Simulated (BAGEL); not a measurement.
**One shape, several levels: doublet C3H5O**

Wanted: a comparison of 4 runs (UHF/3-21G, ROHF/6-31G*, UHF/6-31G*, ROHF/def2-SVP) of doublet C3H5O. 

The results are computed with BAGEL 1.2.2.

### Step 1. Starting point

C3H5O has 9 atoms, charge 0, and is taken as a doublet. As SMILES of the parent species, `C=C(C)[O-]`. The coordinates come from a GFN2-xTB relaxation. That shape belongs to the parent species and isn't relaxed for this state.

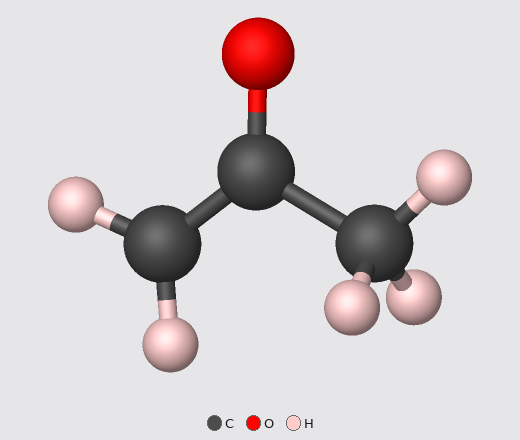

Viewed from a chosen angle; carbon dark grey, oxygen red, hydrogen pink.

### Step 2. The energy at UHF/3-21G (density fitting with qzvpp-jkfit) (run 1)

The input, job.json:

```json
{ "bagel": [

{
  "title": "molecule",
  "basis": "3-21g",
  "df_basis": "qzvpp-jkfit",
  "angstrom": true,
  "geometry": [
    { "atom": "C", "xyz": [      -0.312300,       1.192240,      -0.589450 ] },
    { "atom": "C", "xyz": [      -0.225000,      -0.161530,      -0.584530 ] },
    { "atom": "C", "xyz": [       0.341950,      -0.781830,       0.727590 ] },
    { "atom": "O", "xyz": [      -0.547110,      -0.964750,      -1.510960 ] },
    { "atom": "H", "xyz": [      -0.690540,       1.734770,      -1.444130 ] },
    { "atom": "H", "xyz": [      -0.006970,       1.786840,       0.262670 ] },
    { "atom": "H", "xyz": [       0.366740,      -1.867620,       0.636150 ] },
    { "atom": "H", "xyz": [       1.355280,      -0.422560,       0.919360 ] },
    { "atom": "H", "xyz": [      -0.282050,      -0.515550,       1.583290 ] }
  ]
},

{ "title": "uhf", "nopen": 1 },

{ "title": "print", "file": "orbitals.molden", "orbitals": true }

]}
```

Run with:

```
BAGEL_NUM_THREADS=1 BAGEL job.json > job.out
```

The log of the run:

```text
* using 1 threads per process

  ===============================================================
  ===============================================================

  *** Geometry ***

  { "atom" : "C", "xyz" : [     -0.590161,      2.253007,     -1.113899 ] },
  { "atom" : "C", "xyz" : [     -0.425188,     -0.305247,     -1.104602 ] },
  { "atom" : "C", "xyz" : [      0.646192,     -1.477445,      1.374946 ] },
  { "atom" : "O", "xyz" : [     -1.033888,     -1.823113,     -2.855301 ] },
  { "atom" : "H", "xyz" : [     -1.304931,      3.278240,     -2.729010 ] },
  { "atom" : "H", "xyz" : [     -0.013171,      3.376638,      0.496374 ] },
  { "atom" : "H", "xyz" : [      0.693038,     -3.529290,      1.202149 ] },
  { "atom" : "H", "xyz" : [      2.561108,     -0.798523,      1.737339 ] },
  { "atom" : "H", "xyz" : [     -0.532997,     -0.974248,      2.991984 ] },

  Number of auxiliary basis functions:      392

  Since a DF basis is specified, we compute 2- and 3-index integrals:
    o Being stored without compression. Storage requirement is 0.007 GB

  Number of basis functions:       46
  Number of electrons      :       31

    * METHOD: MOLECULE                             0.18

  *** Open-shell HF ***

  === Nuclear Repulsion ===
   111.9689579873

      * DIIS with orbital gradients will be used.

  === UHF iteration (3-21g) ===
      0       -190.07969215          0.05640364           0.05
      1       -190.16700839          0.04634464           0.06
      2       -190.20210363          0.03729468           0.05
      3       -190.25735597          0.00250196           0.05
      4       -190.26196084          0.00202409           0.05
      5       -190.26513495          0.00177435           0.05
      6       -190.27072301          0.00104383           0.05
      7       -190.27221132          0.00041427           0.05
      8       -190.27227152          0.00043221           0.05
      9       -190.27235981          0.00007803           0.05
     10       -190.27236686          0.00003373           0.05
     11       -190.27236850          0.00000675           0.05
     12       -190.27236857          0.00000395           0.05
     13       -190.27236860          0.00000123           0.05
     14       -190.27236861          0.00000022           0.05
     15       -190.27236861          0.00000015           0.05
     16       -190.27236861          0.00000011           0.05
     17       -190.27236861          0.00000004           0.05
     18       -190.27236861          0.00000001           0.05
     19       -190.27236861          0.00000000           0.05
    * SCF iteration converged.

    * S^2 (UHF) is 0.9697

    * Permanent dipole moment:
           (   -0.223583,    -0.739849,    -0.670887) a.u.

    * METHOD: UHF                                  1.17

    * METHOD: PRINT                                0.01

  ===============================================================
```

It took 1.5 s on 1 thread of Arm Neoverse N1, shared host; peak memory 0.084 GiB.

### Step 3. The energy at ROHF/6-31G(d) (density fitting with qzvpp-jkfit, spherical functions) (run 2)

The input, input.json:

```json
{ "bagel": [

{
  "title": "molecule",
  "basis": "6-31gs.json",
  "df_basis": "qzvpp-jkfit",
  "angstrom": true,
  "geometry": [
    { "atom": "C", "xyz": [   -0.312300,    1.192240,   -0.589450 ] },
    { "atom": "C", "xyz": [   -0.225000,   -0.161530,   -0.584530 ] },
    { "atom": "C", "xyz": [    0.341950,   -0.781830,    0.727590 ] },
    { "atom": "O", "xyz": [   -0.547110,   -0.964750,   -1.510960 ] },
    { "atom": "H", "xyz": [   -0.690540,    1.734770,   -1.444130 ] },
    { "atom": "H", "xyz": [   -0.006970,    1.786840,    0.262670 ] },
    { "atom": "H", "xyz": [    0.366740,   -1.867620,    0.636150 ] },
    { "atom": "H", "xyz": [    1.355280,   -0.422560,    0.919360 ] },
    { "atom": "H", "xyz": [   -0.282050,   -0.515550,    1.583290 ] }
  ]
},
{ "title": "rohf", "nopen": 1 },
{ "title": "print", "file": "orbitals.molden", "orbitals": true }

]}
```

The basis set 6-31G* is read from a file made from the Basis Set Exchange's data (not shown).

Run with:

```
BAGEL_NUM_THREADS=1 BAGEL input.json > input.out
```

The log of the run:

```text
* using 1 threads per process

  ===============================================================
  ===============================================================

  *** Geometry ***

  { "atom" : "C", "xyz" : [     -0.590161,      2.253007,     -1.113899 ] },
  { "atom" : "C", "xyz" : [     -0.425188,     -0.305247,     -1.104602 ] },
  { "atom" : "C", "xyz" : [      0.646192,     -1.477445,      1.374946 ] },
  { "atom" : "O", "xyz" : [     -1.033888,     -1.823113,     -2.855301 ] },
  { "atom" : "H", "xyz" : [     -1.304931,      3.278240,     -2.729010 ] },
  { "atom" : "H", "xyz" : [     -0.013171,      3.376638,      0.496374 ] },
  { "atom" : "H", "xyz" : [      0.693038,     -3.529290,      1.202149 ] },
  { "atom" : "H", "xyz" : [      2.561108,     -0.798523,      1.737339 ] },
  { "atom" : "H", "xyz" : [     -0.532997,     -0.974248,      2.991984 ] },

  Number of auxiliary basis functions:      392

  Since a DF basis is specified, we compute 2- and 3-index integrals:
    o Being stored without compression. Storage requirement is 0.014 GB

  Number of basis functions:       66
  Number of electrons      :       31

    * METHOD: MOLECULE                             0.23

  *** Open-shell HF ***

  === Nuclear Repulsion ===
   111.9689579873

      * DIIS with orbital gradients will be used.

  === ROHF iteration (6-31gs.json) ===
      0       -191.08619724          0.04735791           0.08
      1       -191.18820139          0.04036520           0.08
      2       -191.22673448          0.03293427           0.08
      3       -191.31295389          0.00201989           0.09
      4       -191.31328922          0.00080564           0.08
      5       -191.31349412          0.00036287           0.08
      6       -191.31357280          0.00018169           0.08
      7       -191.31361237          0.00008044           0.08
      8       -191.31364703          0.00004406           0.08
      9       -191.31365338          0.00001784           0.08
     10       -191.31366229          0.00000503           0.08
     11       -191.31366624          0.00000244           0.08
     12       -191.31366640          0.00000105           0.08
     13       -191.31366637          0.00000042           0.08
     14       -191.31366639          0.00000027           0.08
     15       -191.31366638          0.00000012           0.08
     16       -191.31366639          0.00000007           0.08
     17       -191.31366639          0.00000003           0.08
     18       -191.31366641          0.00000002           0.08
     19       -191.31366641          0.00000001           0.08
    * SCF iteration converged.

    * S^2 (ROHF) is 0.7500

    * Permanent dipole moment:
           (   -0.323172,    -1.075586,    -0.970938) a.u.

    * METHOD: ROHF                                 1.78

    * METHOD: PRINT                                0.02

  ===============================================================
```

Wall time 2.2 s (1 thread of Arm Neoverse N1, shared host); peak memory 0.084 GiB.

### Step 4. A single-point energy at UHF/6-31G(d) (density fitting with qzvpp-jkfit, spherical functions) (run 3)

The input, hf.json:

```json
{ "bagel": [

{
  "title": "molecule",
  "basis": "6-31gs.json",
  "df_basis": "qzvpp-jkfit",
  "angstrom": true,
  "geometry": [
    { "atom": "C", "xyz": [      -0.312300,       1.192240,      -0.589450 ] },
    { "atom": "C", "xyz": [      -0.225000,      -0.161530,      -0.584530 ] },
    { "atom": "C", "xyz": [       0.341950,      -0.781830,       0.727590 ] },
    { "atom": "O", "xyz": [      -0.547110,      -0.964750,      -1.510960 ] },
    { "atom": "H", "xyz": [      -0.690540,       1.734770,      -1.444130 ] },
    { "atom": "H", "xyz": [      -0.006970,       1.786840,       0.262670 ] },
    { "atom": "H", "xyz": [       0.366740,      -1.867620,       0.636150 ] },
    { "atom": "H", "xyz": [       1.355280,      -0.422560,       0.919360 ] },
    { "atom": "H", "xyz": [      -0.282050,      -0.515550,       1.583290 ] }
  ]
},

{
  "title": "uhf",
  "nopen": 1
},

{
  "title": "print",
  "file": "orbitals.molden",
  "orbitals": true
}

]}
```

The basis set 6-31G* is read from a file made from the Basis Set Exchange's data (not shown).

Run with:

```
BAGEL_NUM_THREADS=1 BAGEL hf.json > hf.out
```

The log of the run:

```text
* using 1 threads per process

  ===============================================================
  ===============================================================

  *** Geometry ***

  { "atom" : "C", "xyz" : [     -0.590161,      2.253007,     -1.113899 ] },
  { "atom" : "C", "xyz" : [     -0.425188,     -0.305247,     -1.104602 ] },
  { "atom" : "C", "xyz" : [      0.646192,     -1.477445,      1.374946 ] },
  { "atom" : "O", "xyz" : [     -1.033888,     -1.823113,     -2.855301 ] },
  { "atom" : "H", "xyz" : [     -1.304931,      3.278240,     -2.729010 ] },
  { "atom" : "H", "xyz" : [     -0.013171,      3.376638,      0.496374 ] },
  { "atom" : "H", "xyz" : [      0.693038,     -3.529290,      1.202149 ] },
  { "atom" : "H", "xyz" : [      2.561108,     -0.798523,      1.737339 ] },
  { "atom" : "H", "xyz" : [     -0.532997,     -0.974248,      2.991984 ] },

  Number of auxiliary basis functions:      392

  Since a DF basis is specified, we compute 2- and 3-index integrals:
    o Being stored without compression. Storage requirement is 0.014 GB

  Number of basis functions:       66
  Number of electrons      :       31

    * METHOD: MOLECULE                             0.23

  *** Open-shell HF ***

  === Nuclear Repulsion ===
   111.9689579873

      * DIIS with orbital gradients will be used.

  === UHF iteration (6-31gs.json) ===
      0       -191.08619724          0.04735791           0.08
      1       -191.19690620          0.03968413           0.08
      2       -191.24182342          0.03167602           0.08
      3       -191.32117193          0.00207581           0.08
      4       -191.32451376          0.00125832           0.08
      5       -191.32637749          0.00108264           0.08
      6       -191.32903826          0.00095662           0.08
      7       -191.33235574          0.00064443           0.08
      8       -191.33327708          0.00014822           0.08
      9       -191.33336301          0.00011667           0.08
     10       -191.33335734          0.00003939           0.08
     11       -191.33336801          0.00002825           0.08
     12       -191.33336880          0.00000702           0.08
     13       -191.33336897          0.00000396           0.09
     14       -191.33336901          0.00000186           0.08
     15       -191.33336903          0.00000031           0.08
     16       -191.33336903          0.00000018           0.08
     17       -191.33336903          0.00000007           0.08
     18       -191.33336903          0.00000004           0.08
     19       -191.33336903          0.00000002           0.08
     20       -191.33336903          0.00000001           0.08
    * SCF iteration converged.

    * S^2 (UHF) is 0.9462

    * Permanent dipole moment:
           (   -0.233455,    -0.789605,    -0.703483) a.u.

    * METHOD: UHF                                  1.88

    * METHOD: PRINT                                0.01

  ===============================================================
```

Wall time 2.3 s (1 thread of Arm Neoverse N1, shared host); peak memory 0.084 GiB.

### Step 5. A single-point energy at ROHF/def2-SVP (density fitting with qzvpp-jkfit) (run 4)

The input, input.json:

```json
{ "bagel": [

{
  "title": "molecule",
  "basis": "svp",
  "df_basis": "qzvpp-jkfit",
  "angstrom": true,
  "geometry": [
    { "atom": "C", "xyz": [      -0.312300,       1.192240,      -0.589450 ] },
    { "atom": "C", "xyz": [      -0.225000,      -0.161530,      -0.584530 ] },
    { "atom": "C", "xyz": [       0.341950,      -0.781830,       0.727590 ] },
    { "atom": "O", "xyz": [      -0.547110,      -0.964750,      -1.510960 ] },
    { "atom": "H", "xyz": [      -0.690540,       1.734770,      -1.444130 ] },
    { "atom": "H", "xyz": [      -0.006970,       1.786840,       0.262670 ] },
    { "atom": "H", "xyz": [       0.366740,      -1.867620,       0.636150 ] },
    { "atom": "H", "xyz": [       1.355280,      -0.422560,       0.919360 ] },
    { "atom": "H", "xyz": [      -0.282050,      -0.515550,       1.583290 ] }
  ]
},

{ "title": "rohf", "nopen": 1 },

{ "title": "print", "file": "orbitals.molden", "orbitals": true }

]}
```

Run with:

```
BAGEL_NUM_THREADS=1 BAGEL input.json > input.out
```

The log of the run:

```text
* using 1 threads per process

  ===============================================================
  ===============================================================

  *** Geometry ***

  { "atom" : "C", "xyz" : [     -0.590161,      2.253007,     -1.113899 ] },
  { "atom" : "C", "xyz" : [     -0.425188,     -0.305247,     -1.104602 ] },
  { "atom" : "C", "xyz" : [      0.646192,     -1.477445,      1.374946 ] },
  { "atom" : "O", "xyz" : [     -1.033888,     -1.823113,     -2.855301 ] },
  { "atom" : "H", "xyz" : [     -1.304931,      3.278240,     -2.729010 ] },
  { "atom" : "H", "xyz" : [     -0.013171,      3.376638,      0.496374 ] },
  { "atom" : "H", "xyz" : [      0.693038,     -3.529290,      1.202149 ] },
  { "atom" : "H", "xyz" : [      2.561108,     -0.798523,      1.737339 ] },
  { "atom" : "H", "xyz" : [     -0.532997,     -0.974248,      2.991984 ] },

  Number of auxiliary basis functions:      392

  Since a DF basis is specified, we compute 2- and 3-index integrals:
    o Being stored without compression. Storage requirement is 0.021 GB

  Number of basis functions:       81
  Number of electrons      :       31

    * METHOD: MOLECULE                             0.24

  *** Open-shell HF ***

  === Nuclear Repulsion ===
   111.9689579873

      * DIIS with orbital gradients will be used.

  === ROHF iteration (svp) ===
      0       -190.96231175          0.03561054           0.11
      1       -191.07834913          0.02729866           0.11
      2       -191.10827972          0.02186022           0.11
      3       -191.16827845          0.00186333           0.11
      4       -191.16867195          0.00073972           0.11
      5       -191.16890123          0.00029754           0.11
      6       -191.16897933          0.00014220           0.11
      7       -191.16901949          0.00006687           0.11
      8       -191.16905139          0.00004014           0.11
      9       -191.16905502          0.00001495           0.11
     10       -191.16906566          0.00000397           0.11
     11       -191.16907048          0.00000179           0.11
     12       -191.16907057          0.00000071           0.11
     13       -191.16907049          0.00000036           0.11
     14       -191.16907051          0.00000026           0.11
     15       -191.16907052          0.00000006           0.11
     16       -191.16907054          0.00000004           0.11
     17       -191.16907054          0.00000002           0.11
     18       -191.16907055          0.00000001           0.11
    * SCF iteration converged.

    * S^2 (ROHF) is 0.7500

    * Permanent dipole moment:
           (   -0.330040,    -1.073028,    -0.987486) a.u.

    * METHOD: ROHF                                 2.26

    * METHOD: PRINT                                0.02

  ===============================================================
```

Wall time 2.7 s (1 thread of Arm Neoverse N1, shared host); peak memory 0.093 GiB.

### Step 6. All runs side by side

```
run                                                                level  energy (Eh)  dipole moment (D)   ⟨S²⟩  wall time
  1                         UHF/3-21G (density fitting with qzvpp-jkfit)  -190.272369               2.60  0.970      1.5 s
  2  ROHF/6-31G* (density fitting with qzvpp-jkfit, spherical functions)  -191.313666               3.77  0.750      2.2 s
  3   UHF/6-31G* (density fitting with qzvpp-jkfit, spherical functions)  -191.333369               2.75  0.946      2.3 s
  4                     ROHF/def2-SVP (density fitting with qzvpp-jkfit)  -191.169071               3.80  0.750      2.7 s
```

### Step 7. Outcome

| quantity | value |
| --- | --- |
| run 4: total energy | -191.16907 Eh |
| run 4: dipole moment | 3.80 D |
| run 4: ⟨S²⟩ | 0.750 |

In words: The dipole moment (its size) runs from 2.60 D (UHF/3-21G) to 3.80 D (ROHF/def2-SVP). The two ends differ in method and basis. Spin contamination of the reference: run 1 ⟨S²⟩ = 0.97, run 3 ⟨S²⟩ = 0.95. All runs together took 8.7 s, the longest 2.7 s.
